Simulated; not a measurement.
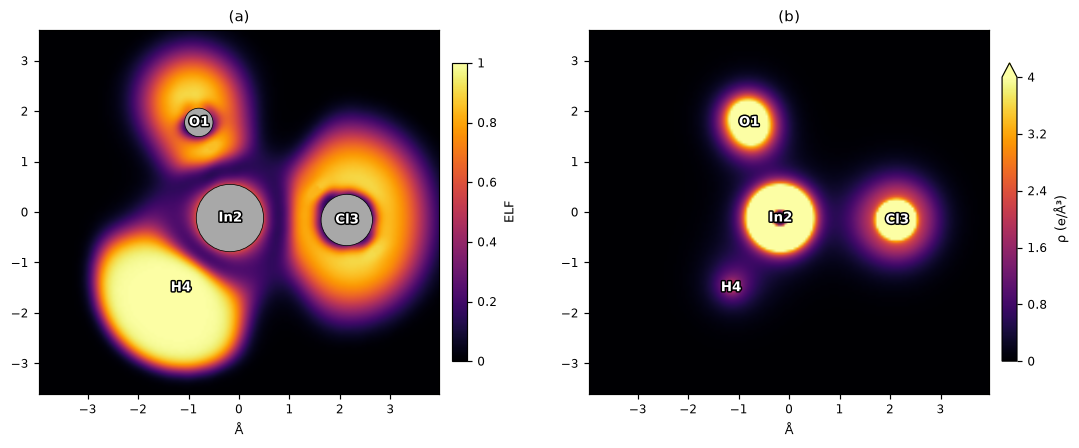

*ClHInO (SMILES [O][InH][Cl]) (doublet). (a) electron localisation function; (b) electron density on the molecular plane. Grey discs cover the atomic cores in the ELF map.*

Geometry: PBE0-D4/def2-TZVP; core potentials replace the inner electrons of In.

Method: UKS PBE0-D4/def2-TZVPP.

**What do the fields say about this system?**

- The section cuts through O, In, Cl and H sites.
- In–O (1.99 Å): ρ is about 0.79 e/Å³ halfway; the ELF peaks at about 0.85 in the valence shell of O, 0.5 Å from its nucleus, and drops to about 0.15 between the two atoms.
- In–Cl (2.32 Å): ρ is about 0.6 e/Å³ halfway; the ELF peaks at about 0.80 in the valence shell of Cl, 0.8 Å from its nucleus, and drops to about 0.15 between the two atoms.
- In–H (1.69 Å): ρ at the midpoint is about 1.3 e/Å³; the ELF climbs to about 1 towards the hydrogen.
- The ELF also peaks beside Cl3 and O1, away from the bonds: non-bonding electrons, paired or unpaired.

Run time: the PBE0-D4/def2-TZVPP single point behind this (4 atoms in its input) needed 9.5 s on 2 threads of AMD EPYC 7R13. Command: `dft run in.yaml --threads 2 --pin off --events-out ev --progress --plain --max-ram 22528MiB --backend cpu`. The host was shared, so the time is rough. The program was a development build.
